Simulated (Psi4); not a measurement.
## Single-point calculation of ZnCl₂

- system: ZnCl₂
- method: EDF1/6-31G**, RKS, ddPCM solvent carbon tetrachloride (Psi4 1.11)

The run did not end well. The geometry comes from this level: GFN2-xTB.

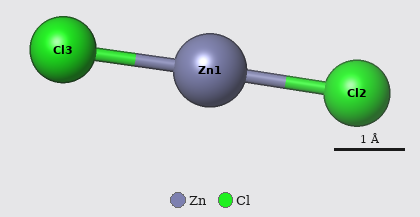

*The structure (ball-and-stick view, seen at an oblique angle; atoms are numbered from 1 in the order of the input). Sticks mark near contacts.*

## Outcome

| quantity | value |
| --- | --- |
| outcome | not converged |
| hardware | 1 thread of Intel Xeon (Granite Rapids), 192 GiB of memory available, shared host |
| wall time | 2.8 s |
| peak memory | 0.29 GiB |

## What went wrong

Settings chosen away from the usual ones: grid set to [50, 194]; damping_percentage set to 40. The run did not converge: “Exception: ADIIS minimization failed. File a bug, and include your entire input and output files.” Its last values are not results.

## Input (job.py)
```python
import psi4

psi4.set_memory(1600000000)
psi4.set_num_threads(1)
psi4.core.set_output_file('run.log', False)

geom = psi4.geometry("""
0 1
Zn    -0.020200    -0.011640     0.000100
Cl    -0.007360    -0.015790     2.144600
Cl     0.027560     0.027430    -2.144700
units angstrom
symmetry c1
no_reorient
no_com
""")

options = {'reference': 'rks', 'scf_type': 'df', 'dft_radial_points': 50, 'dft_spherical_points': 194, 'damping_percentage': 40, 'maxiter': 100, 'ddx': True, 'ddx_model': 'pcm', 'ddx_solvent': 'carbontetrachloride', 'ddx_radii_set': 'uff'}
psi4.set_options(options)

result, w = psi4.energy('edf1/6-31G**', molecule=geom, return_wfn=True)
print(f'edf1/6-31G** energy: {result:.10f} Eh')
for k, v in sorted(psi4.core.scalar_variables().items()):
    print(f'{k:45s} {v:18.10f}')
```

Launch command:
```bash
python job.py
```

## What the program printed
```
PCM or DDX continuum solvation does not make use of molecular symmetry: further calculations in C1 point group.

   => Loading Basis Set <=

    Name: 6-31G**
    Role: ORBITAL
    Keyword: BASIS

         ---------------------------------------------------------
                                   SCF
                              RKS Reference
                        1 Threads,   1525 MiB Core
         ---------------------------------------------------------

  ==> Geometry <==

    Molecular point group: c1
    Full point group: C1

    Geometry (in Angstrom), charge = 0, multiplicity = 1:

       Center              X                  Y                   Z               Mass
    ------------   -----------------  -----------------  -----------------  -----------------
         ZN          -0.020200000000    -0.011640000000     0.000100000000    63.929142010000
         CL          -0.007360000000    -0.015790000000     2.144600000000    34.968852682000
         CL           0.027560000000     0.027430000000    -2.144700000000    34.968852682000

  Running in c1 symmetry.

  Rotational constants: A =    381.05263  B =      0.05240  C =      0.05239 [cm^-1]
  Rotational constants: A = 11423670.46546  B =   1570.79705  C =   1570.58109 [MHz]
  Nuclear repulsion =  287.274611560907999

  Charge       = 0
  Multiplicity = 1
  Electrons    = 64
  Nalpha       = 32
  Nbeta        = 32

  ==> Algorithm <==

  SCF Algorithm Type is DF.
  DIIS enabled.
  MOM disabled.
  Fractional occupation disabled.
  Guess Type is SAD.
  Energy threshold   = 1.00e-06
  Density threshold  = 1.00e-06
  Integral threshold = 1.00e-12

  ==> Primary Basis <==

  Basis Set: 6-31G**
    Blend: 6-31G**
    Number of shells: 28
    Number of basis functions: 77
    Number of Cartesian functions: 77
    Spherical Harmonics?: false
    Max angular momentum: 3

  ==> DFT Potential <==

   => LibXC <=

    Version 7.1.2

   => Composite Functional: EDF1 <=

    EDF1 GGA Exchange-Correlation Functional

    Deriv               =              1
    GGA                 =           TRUE
    Meta                =          FALSE

    Exchange Hybrid     =          FALSE
    MP2 Hybrid          =          FALSE

   => Exchange Functionals <=

    -0.9228   Slater exchange
    10.4017         Becke 88
    -8.4479         Becke 88

   => Correlation Functionals <=

    1.0000   Lee, Yang & Parr

   => LibXC Density Thresholds  <==

    XC_GGA_XC_EDF1:  1.00E-15

   => Molecular Quadrature <=

    Radial Scheme          =       TREUTLER
    Pruning Scheme         =           NONE
    Nuclear Scheme         =       TREUTLER

    Blocking Scheme        =         OCTREE
    BS radius alpha        =              1
    Pruning alpha          =              1
    Radial Points          =             50
    Spherical Points       =            194
    Total Points           =          28066
    Total Blocks           =            294
    Max Points             =            254
    Max Functions          =             75
    Weights Tolerance      =       1.00E-15

   => Loading Basis Set <=

    Name: (6-31G** AUX)
    Role: JKFIT
    Keyword: DF_BASIS_SCF

  +----------------------------------------------------------------+
  |                                                                |
  |                        888      888 Y8b    d8Y                 |
  |                        888      888  Y8b  d8Y                  |
  |                        888      888   Y8888Y                   |
  |                    .d88888  .d88888    Y88Y                    |
  |                   d88  888 d88  888    d88b                    |
  |                   888  888 888  888   d8888b                   |
  |                   Y88b 888 Y88b 888  d8Y  Y8b                  |
  |                     Y88888   Y88888 d8Y    Y8b                 |
  |                                                                |
  |                              |
  |                         Version: 0.7.0                         |
  |                                                                |
  +----------------------------------------------------------------+
    enable_fmm              = True
    eta                     = 0.1
    fmm_local_lmax          = 6
    fmm_multipole_lmax      = 9
    incore                  = False
    jacobi_n_diis           = 20
    lmax                    = 9
    logfile                 =
    maxiter                 = 100
    n_lebedev               = 302
    n_proc                  = 1
    shift                   = 0.0
    solvent_kappa           = 0.0
    solvent_epsilon         = 2.228
    solvent_epsilon_optical = 2.129
    tol                     = 1e-08

    DDX numerical integration setup:

    dft_block_scheme     = ATOMIC
    dft_nuclear_scheme   = BECKE
    dft_pruning_scheme   = ROBUST
    dft_radial_points    = 35
    dft_radial_scheme    = BECKE
    dft_spherical_points = 110

    Cavity sphere setup (in Angstrom):

    Charge       X            Y            Z          Radius
    ------   ----------   ----------   ----------   ----------
     30.00    -0.020200    -0.011640     0.000100     1.519650
     17.00    -0.007360    -0.015790     2.144600     2.170850
     17.00     0.027560     0.027430    -2.144700     2.170850

    Cavity sphere setup (in Bohr):

    Charge       X            Y            Z          Radius
    ------   ----------   ----------   ----------   ----------
     30.00    -0.038172    -0.021996     0.000189     2.871722
     17.00    -0.013908    -0.029839     4.052707     4.102312
     17.00     0.052081     0.051835    -4.052896     4.102312

  ==> Integral Setup <==

  DFHelper Memory: AOs need 0.034 GiB; user supplied 1.073 GiB.
  SCF_SUBTYPE=INCORE selected. In-core MEM_DF algorithm will be used.
  Using in-core AOs.

  ==> MemDFJK: Density-Fitted J/K Matrices <==

    J tasked:                   Yes
    K tasked:                    No
    wK tasked:                   No
    Memory [MiB]:              1098
    Algorithm:                 Core
    Schwarz Cutoff:           1E-12
    Mask sparsity (%):       4.9587
    Fitting Condition:        1E-10

   => Auxiliary Basis Set <=

  Basis Set: (6-31G** AUX)
    Blend: CC-PVDZ-JKFIT + DEF2-UNIVERSAL-JKFIT
    Number of shells: 130
    Number of basis functions: 637
    Number of Cartesian functions: 637
    Spherical Harmonics?: false
    Max angular momentum: 6

  Cached 100.0% of DFT collocation blocks in 0.045 [GiB].

  Minimum eigenvalue in the overlap matrix is 1.0825778745E-03.
  Reciprocal condition number of the overlap matrix is 2.3454464783E-04.
    Using symmetric orthogonalization.

  ==> Pre-Iterations <==

  SCF Guess: Superposition of Atomic Densities via on-the-fly atomic UHF (no occupation information).

   -------------------------
    Irrep   Nso     Nmo
   -------------------------
     A         77      77
   -------------------------
    Total      77      77
   -------------------------

  ==> Iterations <==

                           Total Energy        Delta E     RMS |[F,P]|

   @DF-RKS iter SAD: -2697.49827234854001   -2.69750e+03   0.00000e+00
   @DF-RKS iter   1: -2697.47776109227743    2.05113e-02   4.43163e-02 ADIIS/DIIS
   @DF-RKS iter   2: -2653.10529586301573    4.43725e+01   1.07850e-01 ADIIS/DAMP=40%
```

## Standard output
```
Traceback (most recent call last):
  [frames left out]
Exception: ADIIS minimization failed. File a bug, and include your entire input and output files.
```
